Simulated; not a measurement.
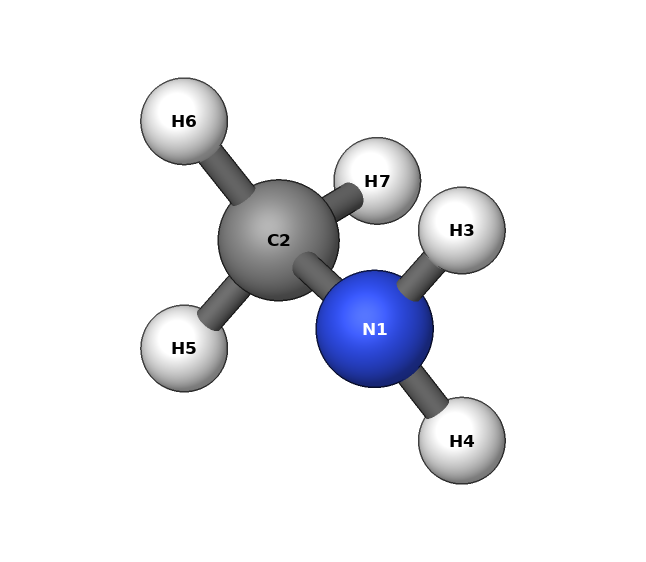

The questions are on Mulliken charges. Computed geometry: PBE0-D4/def2-TZVP optimisation. Level of theory: RKS PBE0-D4/def2-TZVP.

> Which atom carries the highest charge (most positive or least negative)?

H3, H4 (0.22 e).

> And the lowest?

N1 (−0.52 e).

List the Mulliken charges.

| atom | value (e) |
| --- | --- |
| N1 | −0.52 |
| C2 | −0.27 |
| H3 | 0.22 |
| H4 | 0.22 |
| H5 | 0.12 |
| H6 | 0.12 |
| H7 | 0.10 |

Mulliken values depend strongly on the basis set and can even reverse the polarity of a bond.

Time and hardware: the PBE0-D4/def2-TZVP relaxation behind this (7 atoms in its input) needed 3.1 s (wall time) on 4 threads (processor not recorded). The program was a development build.
